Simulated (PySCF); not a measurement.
# NMR shielding calculation, with input and output: C7H16

The run: NMR shielding calculation of C7H16 (3-ethylpentane). Method and program: GIAO HF/IGLO-II NMR shielding, non-relativistic, gas phase (PySCF 2.14.0).

The geometry comes from this level: GFN2-xTB. It belongs to a series of runs on one base structure; here: HF/IGLO-II; conv 1e-11. Figures and captions count atoms from 1; the log counts them from 0 in places.

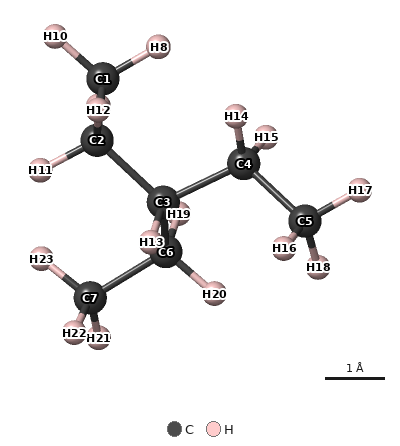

Figure 1. The structure (ball-and-stick view, seen at a tilt; atoms are numbered from 1 in the order of the input). Bond lengths as drawn: C–C 1.52 to 1.54 Å and C–H 1.09 to 1.10 Å.

The input:
```
{"job": {"kind": "nmr", "xc": "HF", "basis": "IGLO-II", "pop": false, "scf": {"conv": 1e-11}}, "charge": 0, "multiplicity": 1}
C      1.276031    -1.950806    -0.046339
C      0.403316    -1.131539    -0.990605
C     -0.103644     0.200090    -0.414868
C      1.065311     1.151849    -0.119658
C      0.649208     2.618191    -0.071460
C     -0.984671     0.020464     0.827072
C     -2.237213    -0.810890     0.572723
H      2.151041    -1.386483     0.265462
H      0.722492    -2.249731     0.839675
H      1.616770    -2.853502    -0.549852
H     -0.452665    -1.736204    -1.296037
H      0.977600    -0.911152    -1.894450
H     -0.719828     0.662676    -1.196278
H      1.820084     1.034758    -0.900964
H      1.526685     0.879295     0.831434
H      0.179110     2.911702    -1.007979
H      1.519974     3.251225     0.085940
H     -0.052931     2.804016     0.737601
H     -0.400363    -0.434964     1.628656
H     -1.293972     1.008812     1.172590
H     -2.886914    -0.786606     1.445092
H     -2.791717    -0.415345    -0.275979
H     -1.988457    -1.848874     0.368302
```

The first line tells a small driver script what to run in PySCF; the rest is the geometry in Å.

Run as:
```bash
OMP_NUM_THREADS=1 python <driver script> task.json out
```

What the program printed:
```
final grid: 164408 points
cycle   1  E = -274.3880774600  dE =  1.262e+00  |g| = 4.357e-01  |ddm| = 3.163e+00
cycle   2  E = -274.4538305002  dE = -6.575e-02  |g| = 1.171e-01  |ddm| = 4.516e-01
cycle   3  E = -274.4586763356  dE = -4.846e-03  |g| = 3.826e-02  |ddm| = 1.677e-01
cycle   4  E = -274.4590895816  dE = -4.132e-04  |g| = 5.945e-03  |ddm| = 3.901e-02
cycle   5  E = -274.4591020567  dE = -1.248e-05  |g| = 1.349e-03  |ddm| = 8.138e-03
cycle   6  E = -274.4591028403  dE = -7.836e-07  |g| = 3.876e-04  |ddm| = 2.515e-03
cycle   7  E = -274.4591028972  dE = -5.688e-08  |g| = 8.689e-05  |ddm| = 6.459e-04
cycle   8  E = -274.4591029019  dE = -4.647e-09  |g| = 1.357e-05  |ddm| = 2.614e-04
cycle   9  E = -274.4591029020  dE = -7.390e-11  |g| = 3.323e-06  |ddm| = 2.726e-05
cycle  10  E = -274.4591029020  dE = -3.865e-12  |g| = 1.008e-06  |ddm| = 5.575e-06
converged SCF energy = -274.4591029020

GIAO shielding tensors (ppm)
atom      isotropic    diamagn.    paramagn.     s11        s22        s33       span
  0 C      186.922     240.425     -53.503    180.996    185.903    193.866     12.869
  1 C      169.244     239.062     -69.818    159.630    167.266    180.838     21.208
  2 C      155.878     237.388     -81.510    141.696    161.904    164.035     22.339
  3 C      165.920     240.175     -74.256    151.900    163.814    182.045     30.146
  4 C      180.083     238.645     -58.562    165.742    180.125    194.382     28.640
  5 C      172.644     240.415     -67.771    157.533    175.334    185.064     27.531
  6 C      181.167     239.392     -58.225    169.422    180.314    193.767     24.345
  7 H       31.711      31.159       0.552     26.135     31.604     37.394     11.259
  8 H       31.643      31.319       0.324     26.177     31.677     37.073     10.896
  9 H       31.671      30.165       1.505     26.776     28.363     39.873     13.097
 10 H       30.864      32.353      -1.489     26.230     30.088     36.273     10.043
 11 H       31.316      32.328      -1.012     26.326     29.903     37.718     11.392
 12 H       31.513      33.396      -1.883     28.064     30.165     36.310      8.246
 13 H       31.314      32.528      -1.214     25.138     32.058     36.745     11.607
 14 H       31.317      32.483      -1.166     26.574     31.913     35.463      8.890
 15 H       31.767      30.529       1.238     27.203     29.815     38.283     11.080
 16 H       31.432      29.612       1.821     26.375     28.587     39.335     12.961
 17 H       31.357      30.829       0.529     25.960     31.324     36.788     10.828
 18 H       31.446      32.763      -1.317     27.982     30.445     35.910      7.928
 19 H       30.996      32.914      -1.918     24.209     32.293     36.486     12.277
 20 H       31.438      29.917       1.521     26.448     28.493     39.373     12.925
 21 H       31.827      30.735       1.093     27.276     29.797     38.409     11.133
 22 H       31.391      30.994       0.397     25.988     31.433     36.751     10.763
```

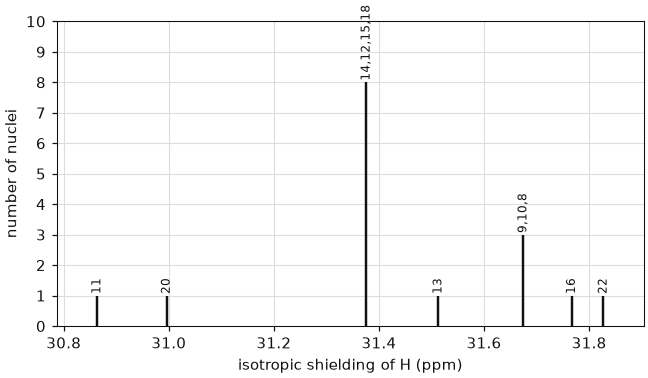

Figure 2. Isotropic shieldings of the hydrogen nuclei in this fixed geometry, labelled by atom number; shielding grows to the right, so chemical shift grows to the left. The least shielded is H11 (30.9 ppm), the most shielded H22 (31.8 ppm).

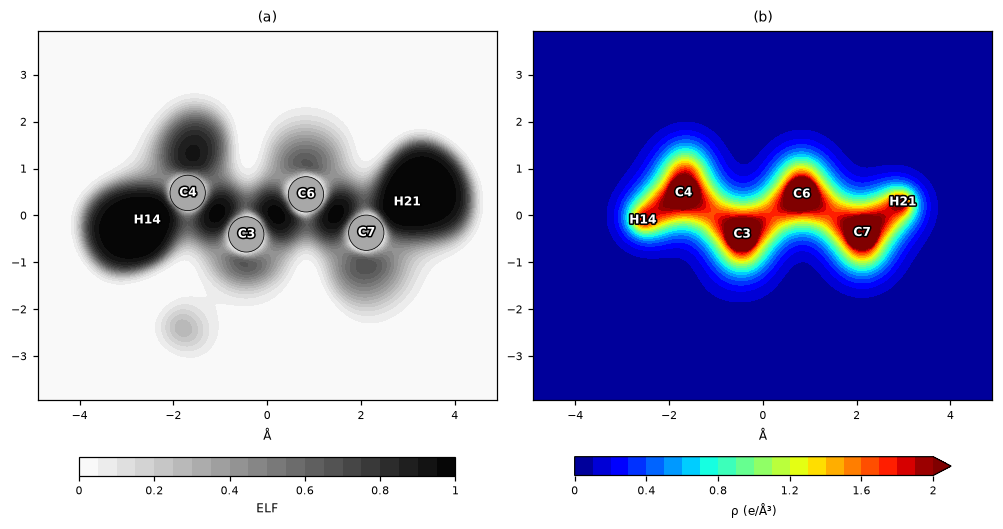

Figure 3. (a) electron localisation function; (b) total electron density on the plane of atoms C3, C6 and C7. Grey discs, where drawn, cover atomic cores.

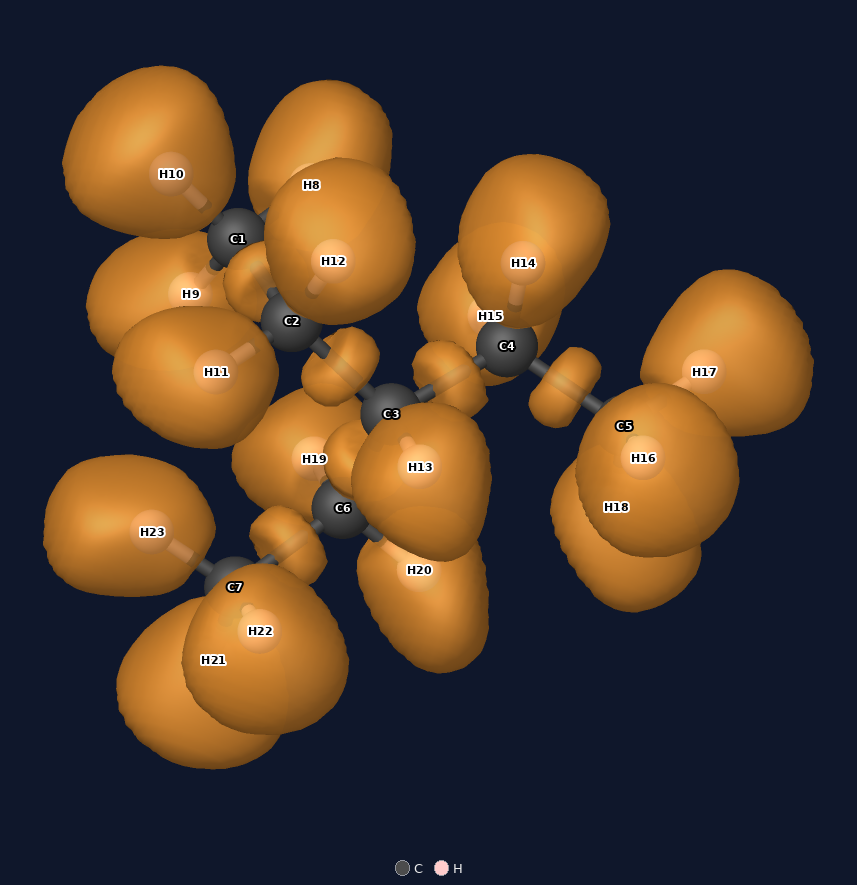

Figure 4. Isosurface of the ELF at 0.8 (orange), seen at a tilt. Only the valence region is drawn (cores and ρ < 0.01 e/Å³ removed). Values along the shortest contacts: C–C (1.52 Å): the ELF peaks at about 1 between the atoms, which marks a shared electron pair. C–H (1.09 Å): the ELF climbs to about 1 towards the hydrogen (a covalent bond by its length).

Results in brief:

```csv
quantity,value
outcome,converged
total energy,−274.459103 hartree
HOMO,−11.72 eV
LUMO,4.34 eV
dipole moment,0.03 D
"isotropic shielding, C",155.9 to 186.9 ppm
"isotropic shielding, H",30.9 to 31.8 ppm
hardware,"1 CPU thread, shared host"
wall time,24 s
peak memory,1.1 GiB
```

Notes:

Settings chosen away from the usual ones: HF/IGLO-II; conv 1e-11.

Hardware used: one thread of Arm Neoverse V2. The machine was shared with other jobs.
